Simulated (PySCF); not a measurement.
# C4H6Se (SMILES C[Se]C1C=C1) at 5 levels

Aim: a comparison of 5 runs (HF/def2-SVP, wB97X/3-21G, B3LYP/6-31G*, PBE0/def2-SVP, B3LYP/def2-TZVP) of C4H6Se. Input form: a Python script.

The calculation is run with PySCF 2.14.0.

## (1) The molecule

The species is C4H6Se (11 atoms), typed as a singlet with charge 0. As SMILES, `C[Se]C1C=C1`. Geometry: a GFN2-xTB relaxation, a rough one for these elements and not checked as a minimum.

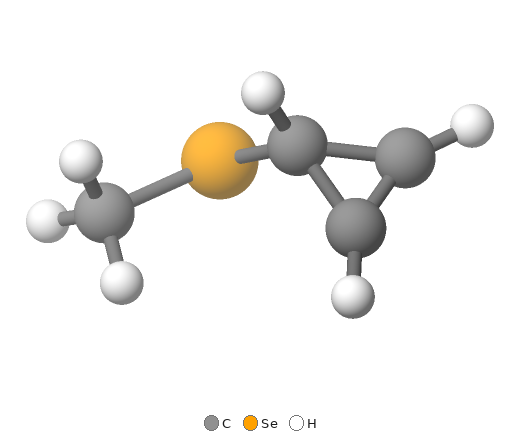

Viewed from a chosen angle; carbon grey, selenium orange, hydrogen white.

## (2) Energy and gradient at HF/def2-SVP (run 1)

Input file calc.py:

```python
from pyscf import gto

mol = gto.M(
    atom='''
C     -2.338177     1.573840     2.697168
Se     0.562439     2.756052     0.731513
C      1.605625    -0.616240    -0.443500
C      2.798873    -0.993712    -2.962165
C      0.474265    -1.764740    -2.757564
H     -3.131956     3.198494     3.667958
H     -3.731415     0.754530     1.429313
H     -1.688527     0.182245     4.060870
H      2.149526    -1.780084     1.161841
H      4.473265    -0.721705    -4.034036
H     -1.173936    -2.588679    -3.551400
''',
    spin=0,
    max_memory=1860,
    verbose=4,
    basis='def2-svp',
    unit='bohr',
)

mf = mol.RHF()
mf.conv_tol = 1e-10
mf.kernel()
if not mf.converged:
    mf = mf.newton().run(mf.mo_coeff, mf.mo_occ)

e_tot = mf.e_tot
print('E(%s) = %.9f' % ('HF', e_tot))
grad = mf.nuc_grad_method().kernel()
mf.analyze()
```

Run with:

```console
$ OMP_NUM_THREADS=1 python calc.py
```

Standard output:

```text
PySCF version 2.14.0

[... 98 lines left out ...]
MO #8   energy= -11.2647983113217  occ= 2
[... 21 lines left out ...]
MO #30  energy= -0.411739189238741 occ= 2
[... 21 lines left out ...]
MO #52  energy= 0.689693632193703  occ= 0
[... 21 lines left out ...]
MO #74  energy= 1.24516582609963   occ= 0
[... 21 lines left out ...]
MO #96  energy= 2.34405014400454   occ= 0
[... 21 lines left out ...]
MO #118 energy= 3.9686518861358    occ= 0
[... 132 lines left out ...]
Dipole moment(X, Y, Z, Debye): -0.55995, -1.86958, -0.58389
```

It took 60 s on 1 thread of Intel Xeon at 2.50GHz (Skylake/Cascade Lake), shared host; peak memory 0.3 GiB.

## (3) Energy and gradient at wB97X/3-21G (run 2)

Input file job.py:

```python
import pyscf.grad
from pyscf import gto, dft

mol = gto.Mole()
mol.atom = '''
C     -1.237310     0.832840     1.427280
Se     0.297630     1.458440     0.387100
C      0.849660    -0.326100    -0.234690
C      1.481100    -0.525850    -1.567510
C      0.250970    -0.933860    -1.459240
H     -1.657360     1.692570     1.941000
H     -1.974580     0.399280     0.756360
H     -0.893530     0.096440     2.148920
H      1.137480    -0.941980     0.614820
H      2.367150    -0.381910    -2.134720
H     -0.621220    -1.369870    -1.879320
'''
mol.basis = '3-21g'
mol.verbose = 3
mol.max_memory = 1860
mol.build()

mf = dft.RKS(mol, xc='wb97x')
mf.grids.level = 5
mf.conv_tol = 1e-10
mf.kernel()
if not mf.converged:
    mf = mf.newton().run(mf.mo_coeff, mf.mo_occ)

etot = mf.e_tot
print('E = %.10f Eh' % etot)
grad = mf.Gradients().kernel()
mf.analyze()
```

Run with:

```console
$ OMP_NUM_THREADS=1 python job.py
```

Standard output:

```text
converged SCF energy = -2545.23296654824
[... 19 lines left out ...]
MO #10  energy= -7.81843192206542  occ= 2
[... 11 lines left out ...]
MO #22  energy= -0.699823470079283 occ= 2
[... 11 lines left out ...]
MO #34  energy= 0.133082108310919  occ= 0
[... 11 lines left out ...]
MO #46  energy= 0.63898551413409   occ= 0
[... 11 lines left out ...]
MO #58  energy= 1.0532326659004    occ= 0
[... 11 lines left out ...]
MO #70  energy= 1.95929787251492   occ= 0
[... 12 lines left out ...]
Dipole moment(X, Y, Z, Debye): -0.47804, -1.69020, -0.55165
```

It took 2.3 min on 1 thread of Intel Xeon at 2.50GHz (Skylake/Cascade Lake), shared host; peak memory 0.69 GiB.

Runs 3 to 4 aren't shown in full; the table further down has their settings and results.

## (4) Energy and gradient at B3LYP/def2-TZVP (run 5)

Input file job.py:

```python
import pyscf.grad
from pyscf import gto, dft

mol = gto.Mole()
mol.atom = '''
C       -1.237310       0.832840       1.427280
Se       0.297630       1.458440       0.387100
C        0.849660      -0.326100      -0.234690
C        1.481100      -0.525850      -1.567510
C        0.250970      -0.933860      -1.459240
H       -1.657360       1.692570       1.941000
H       -1.974580       0.399280       0.756360
H       -0.893530       0.096440       2.148920
H        1.137480      -0.941980       0.614820
H        2.367150      -0.381910      -2.134720
H       -0.621220      -1.369870      -1.879320
'''
mol.basis = 'def2-tzvp'
mol.verbose = 4
mol.max_memory = 1860
mol.charge = 0
mol.build()

calc0 = dft.RKS(mol, xc='b3lyp')
calc0.grids.level = 5
calc0.conv_tol = 1e-10
calc0.kernel()
if not calc0.converged:
    calc0 = calc0.newton().run(calc0.mo_coeff, calc0.mo_occ)

etot = calc0.e_tot
print('Final energy', etot)
grad = calc0.Gradients().kernel()
calc0.analyze()
```

Run with:

```console
$ OMP_NUM_THREADS=1 python job.py
```

Standard output:

```text
PySCF version 2.14.0

[... 128 lines left out ...]
MO #23  energy= -0.573844306260814 occ= 2
[... 36 lines left out ...]
MO #60  energy= 0.3877572131223    occ= 0
[... 36 lines left out ...]
MO #97  energy= 1.27365171653147   occ= 0
[... 36 lines left out ...]
MO #134 energy= 2.26690359626624   occ= 0
[... 36 lines left out ...]
MO #171 energy= 3.31079625547624   occ= 0
[... 36 lines left out ...]
MO #208 energy= 22.4956982479416   occ= 0
[... 222 lines left out ...]
Dipole moment(X, Y, Z, Debye): -0.49852, -1.80821, -0.55724
```

Wall time 15 min (1 thread of Intel Xeon at 2.50GHz (Skylake/Cascade Lake), shared host); peak memory 1.7 GiB.

## (5) The series

```
run                               level  integration grid  Cartesian functions   energy (Eh)  dipole moment (D)  HOMO energy (eV)  LUMO energy (eV)  wall time
  1                         HF/def2-SVP                 –                   no  -2554.284754               2.04             -8.37              3.78       60 s
  2                         wB97X/3-21G                 5                   no  -2545.232967               1.84             -7.90              2.44    2.3 min
  3  B3LYP/6-31G* (Cartesian functions)                 5                  yes  -2557.224959               2.17             -5.42             -0.16    1.9 min
  4                       PBE0/def2-SVP                 5                   no  -2556.603455               1.91             -5.73             -0.23    3.9 min
  5                     B3LYP/def2-TZVP                 5                   no  -2557.580947               1.96             -5.64             -0.68     15 min
```

## (6) Summary of results

```
                       quantity           value
            run 5: total energy  -2557.58095 Eh
           run 5: dipole moment          1.96 D
             run 5: HOMO energy        -5.64 eV
             run 5: LUMO energy        -0.68 eV
           run 5: HOMO–LUMO gap         4.96 eV
run 5: largest force on an atom      1.194 eV/Å
```

What this shows: The dipole moment runs from 1.84 D (wB97X/3-21G) to 2.17 D (B3LYP/6-31G*). Basis or surroundings differ between these two runs. The HOMO–LUMO gap runs from 4.96 eV (B3LYP/def2-TZVP) to 12.15 eV (HF/def2-SVP). Totals of different functionals can't be ranked against each other. All runs together took 24 min, the longest 15 min.
